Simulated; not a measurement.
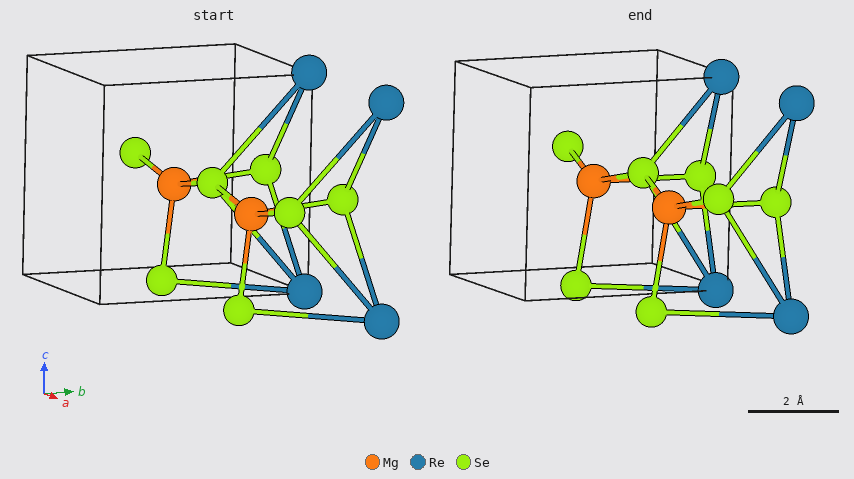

The structure of crystalline MgReSe3 (built on the cubic perovskite type) (coarse preliminary run) before (left) and after (right) a relaxation, at one scale.

A ball-and-stick model of the cell of the calculation, repeated 2 × 1 × 1 with one cell outlined, seen slightly off an axis.

Computed with an electronic-structure code, DFT PBE, scalar-relativistic, plane waves, PAW.

Input
```yaml
crystal:
  lattice:
    - [4.9165448441, -0.0655136811, 0.1460068661]
    - [-0.0655136811, 5.0144243907, -0.0106601414]
    - [0.1460068661, -0.0106601414, 4.9920399203]
  atoms:
    - { symbol: Mg, position: [0.5060589742, 0.5304470042, 0.4538624497] }
    - { symbol: Re, position: [-0.0122082327, -0.0114929358, 0.0051039003], spin: 4.43 }
    - { symbol: Se, position: [-0.0074059207, 0.5320928688, 0.5270317369], spin: -0.27 }
    - { symbol: Se, position: [0.525559007, -0.0382310711, 0.4999973453], spin: -0.27 }
    - { symbol: Se, position: [0.4879961722, 0.4871841339, 0.0140045677], spin: -0.27 }
basis:
  ecutwfc: 420
kpoints:
  mp_grid: { grid: [6, 6, 6] }
hamiltonian:
  xc: pbe
scf:
  occupations: { method: gaussian, width: 0.1 }
output:
  forces: true
  stress: true
  eigenvalues: true
  populations: true
magnetization:
  spin_polarized: true
relax:
  adjacent_minimum: "off"
  f_tol: 0.015
  max_steps: 120
  cell: { stress_tol: 0.15 }
```

Run as
```bash
dft run input.yaml --threads 1 --pin off --max-ram 2560MiB --backend cpu --events-out ev --progress --plain --runs-dir out
```

> Describe what moved and what it gained.

The run was cut off at its time limit before the relaxation converged, so the last structure is only a point on the way. The largest move relative to the cell is that of Se4, 0.34 Å along [2 2 −1]. By element the largest moves are Se 0.34 Å, Re 0.22 Å, Mg 0.14 Å. The volume changes by −5.1 %, with a 4.919 → 4.906 Å (−0.3 %), b 5.015 → 4.895 Å (−2.4 %), c 4.994 → 4.883 Å (−2.2 %), α 90.3° → 90.5°, β 86.6° → 84.6°, γ 91.5° → 92.4°. Near-neighbour distances that change, for instance: Re2–Se3 3.299 → 2.810 Å, Se4–Se5 3.671 → 3.272 Å, Mg1–Se4 2.867 → 2.475 Å, Re2–Se4 3.259 → 2.894 Å. Among the angles between lasting bonds that change: Se3–Re2–Se4 120.4° → 132.8°, Mg1–Se3–Re2 95.1° → 104.6°, Se3–Mg1–Se4 87.6° → 78.2°. The space group stays P1 (No. 1). After 2 geometry steps the energy has fallen by 428 meV per atom. Largest force component: 4.6 eV/Å at the start, 1.4 eV/Å at the end. Pressure: 3.02 GPa at the start and 0.72 GPa at the end.

Run time: the PBE cell relaxation behind this (5 atoms in its input) was stopped at its time limit after 14 min of wall time on one thread of Arm Neoverse V2, with a peak memory of 1 GiB. The host was shared, so the time is rough. The program was a development build.
